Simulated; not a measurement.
Single-point calculation, with input and output: Ta

The run: single-point calculation of Ta (Fd-3m, 2 atoms in the cell). Method and program: DFT, revPBE, plane waves, PAW, no spin polarisation.

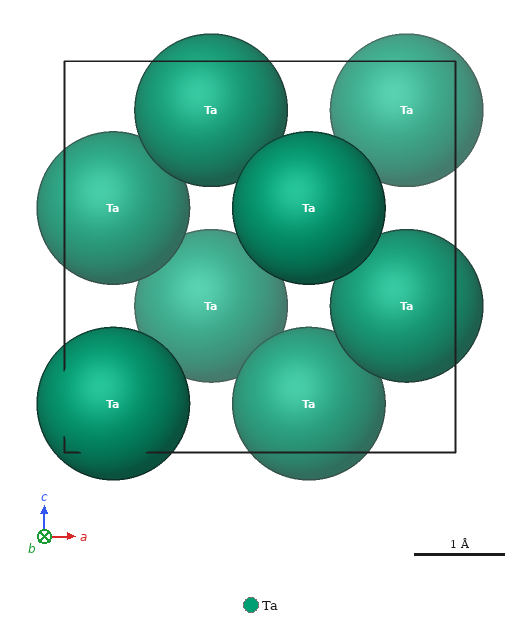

*The structure as given in the input (spheres-only view of the cell 4 times as large as that of the calculation, set on its symmetry axes, along the b axis). An atom can appear more than once, as a periodic image.*

Input file
```yaml
crystal:
  lattice:
    - [0.0, 2.1857890471, 2.1857890471]
    - [2.1857890471, 0.0, 2.1857890471]
    - [2.1857890471, 2.1857890471, 0.0]
  atoms:
    - { symbol: Ta, position: [-0.125, -0.125, -0.125] }
    - { symbol: Ta, position: [0.125, 0.125, 0.125] }
kpoints:
  mp_grid: { grid: [13, 13, 13] }
scf:
  occupations: { method: tetrahedron_uncorrected }
  mixing: { algorithm: anderson, beta: 0.2 }
hamiltonian:
  xc: revpbe
  pseudopotentials: { kind: paw, core: large }
output:
  forces: true
  stress: true
  eigenvalues: true
  write_density: true
  write_potential: true
  elf: true
  volumetric_format: npy
```

Hardware: 1 thread of Arm Neoverse V2, 112 GiB of memory available, shared host.

Run as:
```bash
dft run input.yaml --threads 1 --pin off --max-ram 2048MiB --backend cpu --events-out ev --progress --plain --runs-dir out
```

Output
```
Warning: of Ta the run reads no dataset of the core that `hamiltonian.pseudopotentials.core` asks for: this build lists none beside the file that it uses, or the input names that file
Engine: dft, aarch64-unknown-linux-gnu
Pseudopotentials: kind: paw
Pseudopotential: Ta, paw, valence charge 13, recommended cutoff 420 eV (normal), Ta.paw
Functional definition: revPBE
  parameter kappa = 1.245
  parameter beta = 0.06672455060314922
  exchange = pbe_x(kappa = kappa, mu = beta*pi^2/3)
  correlation = pbe_c(beta = beta)
Crystal: 2 atoms, lattice volume = 20.886 Å³
Basis set: ecut = 420 eV, 411 PW (Γ), exchange–correlation on 48×48×48 points (8 copies of the dense FFT grid, shifted against one another)
Bands: 17, of which v1, the nominal top of the filled ones, is band 13 counted from 1 (12 counted from 0)
Symmetry: 48 space group operations
Space group: Fd-3m (ITA 227), of the structure as read, at distance tolerance 2.8e-5 Å
k-points: 84 of 2197
Non-local potential: Ta, projectors of the file, l = 0: 3, l = 1: 2, l = 2: 2, l = 3: 1
PAW form: soft (Blöchl's): semilocal exchange-correlation on the pseudo side does not see the compensation charge
PAW frozen core: Ta, regenerated for the run's functional, and the local potential with it (the file was generated under x = pbe(κ = 0.804, μ = 0.2195149727645171), c = pbe(β = 0.06672455060314922))
PAW one-centre angular grid: Ta, 590 points (default); XC on 64 Gauss nodes
Initial density: superposition of atomic densities (neutral atoms: chi_scale 0, normalization atom), corrected by the library's trained network
Initial wavefunctions: pseudopotential atomic-orbital guess
Functional: x = revpbe(κ = 1.245, μ = 0.2195149727645171), c = pbe(β = 0.06672455060314922)
SCF iter   1: F=—  HF=-19851.599346 eV  |F-HF|=—  |Δ(HF+E_count)|=         —  Δρ=8.09e-2  dr2=9.63e-1  ethr=1.77e-3  ⟨swp⟩=6.2  Hψ=7294  notcnv=0
preconditioner: auto → none  [metal: no gap  n_scr=8 (ndim 8)  ℏωp=25.7 eV  f_vac=0.000  sad-step TF]
SCF iter   2: F=—  HF=-19851.408629 eV  |F-HF|=—  |Δ(HF+E_count)|=   1.91e-1  Δρ=6.57e-2  dr2=6.32e-1  ethr=1.77e-3  ⟨swp⟩=1.7  Hψ=2206  notcnv=0  κ⁻¹=1.0e0(r=1)
SCF iter   3: F=—  HF=-19851.104852 eV  |F-HF|=—  |Δ(HF+E_count)|=   3.04e-1  Δρ=7.41e-3  dr2=3.97e-3  ethr=1.77e-3  ⟨swp⟩=3.0  Hψ=3113  notcnv=0  κ⁻¹=4.6e-6(r=2)
SCF iter   4: F=—  HF=-19851.099357 eV  |F-HF|=—  |Δ(HF+E_count)|=   5.50e-3  Δρ=2.48e-3  dr2=4.57e-4  ethr=1.53e-5  ⟨swp⟩=2.0  Hψ=2652  notcnv=0  κ⁻¹=1.8e-6(r=3)
SCF iter   5: F=—  HF=-19851.097989 eV  |F-HF|=—  |Δ(HF+E_count)|=   1.37e-3  Δρ=7.79e-4  dr2=3.33e-5  ethr=1.76e-6  ⟨swp⟩=3.0  Hψ=3127  notcnv=0  κ⁻¹=1.1e-6(r=4)
SCF iter   6: F=—  HF=-19851.097939 eV  |F-HF|=—  |Δ(HF+E_count)|=   5.04e-5  Δρ=2.44e-4  dr2=3.36e-6  ethr=1.28e-7  ⟨swp⟩=2.3  Hψ=2810  notcnv=0  κ⁻¹=3.6e-8(r=5)
SCF iter   7: F=—  HF=-19851.097937 eV  |F-HF|=—  |Δ(HF+E_count)|=   1.60e-6  Δρ=7.43e-5  dr2=9.93e-7  ethr=1.29e-8  ⟨swp⟩=3.6  Hψ=3177  notcnv=0  κ⁻¹=1.1e-9(r=6)
SCF iter   8: F=-19851.097937 eV  HF=-19851.097937 eV  |F-HF|=1.71e-8  |Δ(HF+E_count)|=   2.69e-7  Δρ=9.72e-6  dr2=1.78e-8  ethr=3.85e-10  ⟨swp⟩=8.1  Hψ=10362  notcnv=0
SCF 1 converged in 8 iterations: F = -19851.097937 eV  dr2 = 1.78e-8
  greatest PAW one-centre occupation: 0.998 electrons in one spin orbital (limit 2), on the Ta atom at site 1 (counted from 0), in its partial waves of l = 0
SCF converged after 8 iterations
Stability not checked: this state was not tested for a lower state beside it, because the mixer in use, unlike msr1, does not test its closes by its own steps (another_mixer; see scf.mixing.algorithm and scf.lower_state_search)
Free energy (F): -19851.097937 eV
Harris-Foulkes:  -19851.097937 eV  (|F-HF|=1.71e-8)
Internal energy: -19851.097823 eV  (E = F + TS)
E sigma→0 (E₀):  -19851.097937 eV
Entropy (-TS):   -0.000115 eV (-0.057 meV/atom)
Fermi energy:    34.289341 eV
--- Per-component energies (eV) ---
  E_band       = 137.099799
  E_kinetic    = 827.638883
  E_local      = -836.871654  (includes V_loc(G=0)·N_el)
  E_nonlocal   = 66.686968
  E_hartree    = 384.141972
  E_xc         = -458.643052
  E_vxc        = -436.035232  (∫ρ·V_xc dr)
  E_paw        = -16835.327047  (= ΣΔE_a)
  E_vpaw       = -252.598595  (= ΣTr[D̂ρ^β])
  E_aug_tail   = 0.000409  (compensation charges beyond the density's cutoff)
  E_ewald      = -2998.685759
  E_core_change = -0.038542  (= ΣΔE_core)
  E_smearing   = -0.000115  (= −TS)
  E_closure    = 0.000000  (closes the sum)
  Σ components = -19851.097937   (vs F -19851.097937, Δ=0.00e0)
--- Forces (eV/Å), atoms counted from 1 ---
  atom   1  Ta    -0.00000000    -0.00000000    -0.00000000
  atom   2  Ta     0.00000000     0.00000000    -0.00000000
  max |Σ_I F_I| component: 1.85e-16 eV/Å
--- Stress (GPa, compression-positive) ---
      576.124261       0.000000       0.000000
        0.000000     576.124261       0.000000
        0.000000       0.000000     576.124261
  P = ⅓ Tr σ = 576.1243 GPa (5761.243 kbar)
--- Band table (eV; the first three rows and the last of 84) ---
  k-point 0: bands = ["-37.2013", "-30.9053", "-5.0814", "-5.0814", "-5.0814", "1.2554", "1.2554", "1.2554", "24.6716", "27.0401", "27.0401", "32.8825", "32.8825", "32.8825", "40.7123", "40.7123", "40.7123"]
  k-point 1: bands = ["-37.1492", "-30.9994", "-5.1441", "-5.1441", "-5.0721", "1.3303", "1.3531", "1.3531", "24.9460", "26.9220", "26.9220", "32.7688", "33.2183", "33.2183", "39.7211", "40.4198", "40.4198"]
  k-point 2: bands = ["-36.9971", "-31.2670", "-5.3088", "-5.3088", "-5.0582", "1.5602", "1.6140", "1.6140", "25.6857", "26.7124", "26.7124", "32.5729", "33.9337", "33.9337", "37.4622", "39.7609", "39.7609"]
  k-point 83: bands = ["-34.7802", "-34.2328", "-7.1574", "-6.9529", "-1.4369", "-0.4985", "4.1994", "4.3658", "24.5763", "24.8321", "30.5414", "31.9537", "35.5510", "36.9143", "37.7513", "38.2684", "42.2137"]
```

File rho_z.tsv
```
# z_ang	rho[e/angstrom^3]
# format = dft-planar-average/11
# lattice	0.000000000	2.185789047	2.185789047
# lattice	2.185789047	0.000000000	2.185789047
# lattice	2.185789047	2.185789047	0.000000000
# sites	2
# site	73	-0.546447262	-0.546447262	-0.546447262
# site	73	0.546447262	0.546447262	0.546447262
0.000000	2.058248e0
0.128799	2.013836e0
0.257598	1.895088e0
0.386397	1.735828e0
0.515195	1.567646e0
0.643994	1.404193e0
0.772793	1.241940e0
0.901592	1.072306e0
1.030391	8.964207e-1
1.159190	7.309499e-1
1.287989	5.977223e-1
1.416787	5.120149e-1
1.545586	4.823714e-1
1.674385	5.120149e-1
1.803184	5.977223e-1
1.931983	7.309499e-1
2.060782	8.964207e-1
2.189581	1.072306e0
2.318379	1.241940e0
2.447178	1.404193e0
2.575977	1.567646e0
2.704776	1.735828e0
2.833575	1.895088e0
2.962374	2.013836e0
```

File v_z.tsv
```
# z_ang	v_es[eV]	v_tot[eV]
# format = dft-planar-average/11
# xc	revpbe
# density_cutoff_ev	1680
# datasets	Ta=:simpson_from_first_knot:soft:shift=284195
# lattice	0.000000000	2.185789047	2.185789047
# lattice	2.185789047	0.000000000	2.185789047
# lattice	2.185789047	2.185789047	0.000000000
# sites	2
# site	73	-0.546447262	-0.546447262	-0.546447262
# site	73	0.546447262	0.546447262	0.546447262
0.000000	3.541924e0	-1.538422e1
0.128799	3.898758e0	-1.489745e1
0.257598	4.950081e0	-1.348531e1
0.386397	6.648331e0	-1.123222e1
0.515195	8.928719e0	-8.248256e0
0.643994	1.169151e1	-4.703694e0
0.772793	1.475440e1	-8.044905e-1
0.901592	1.783698e1	3.143639e0
1.030391	2.064789e1	6.784758e0
1.159190	2.301250e1	9.916762e0
1.287989	2.483472e1	1.235515e1
1.416787	2.598999e1	1.383176e1
1.545586	2.638266e1	1.429817e1
1.674385	2.598999e1	1.383176e1
1.803184	2.483472e1	1.235515e1
1.931983	2.301250e1	9.916762e0
2.060782	2.064789e1	6.784758e0
2.189581	1.783698e1	3.143639e0
2.318379	1.475440e1	-8.044905e-1
2.447178	1.169151e1	-4.703694e0
2.575977	8.928719e0	-8.248256e0
2.704776	6.648331e0	-1.123222e1
2.833575	4.950081e0	-1.348531e1
2.962374	3.898758e0	-1.489745e1
```

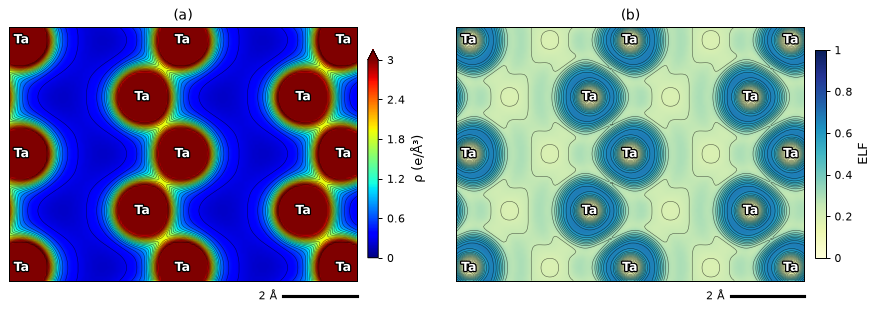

*(a) valence electron density; (b) ELF on the (011) plane of the conventional cell.*

Atoms in the plane: Ta. Ta–Ta (1.89 Å): ρ is about 1.9 e/Å³ halfway; the ELF is about 0.30 at the midpoint. Away from the nuclei the density in this plane falls to 0.2 e/Å³ at its lowest. The strong features right at Ta lie inside the PAW spheres (semicore, d or f shells) and say nothing about bonding. In a PAW calculation such maps are meaningful between the atoms, not at the nuclei.

Summary

| quantity | value |
| --- | --- |
| outcome | converged |
| space group (tolerance 0.01 Å) | Fd-3m (227) |
| electrons treated | 26 |
| free energy | −19851.0979 eV |
| Fermi energy | 34.289 eV |
| pressure | 576.12 GPa |
| largest force (length of the vector) | under 0.001 eV/Å |
| wall time | 2.6 s |
| peak memory | 0.29 GiB |

Remarks

Settings chosen away from the usual ones: scf.occupations.width = null, scf.occupations.method = "tetrahedron_uncorrected", hamiltonian.xc = "revpbe", scf.mixing.algorithm = "anderson", scf.mixing.beta = 0.2. Spin–orbit coupling is left out, which matters for Ta. The cell is under a pressure of 576 GPa at this level, so it is not at its equilibrium volume.
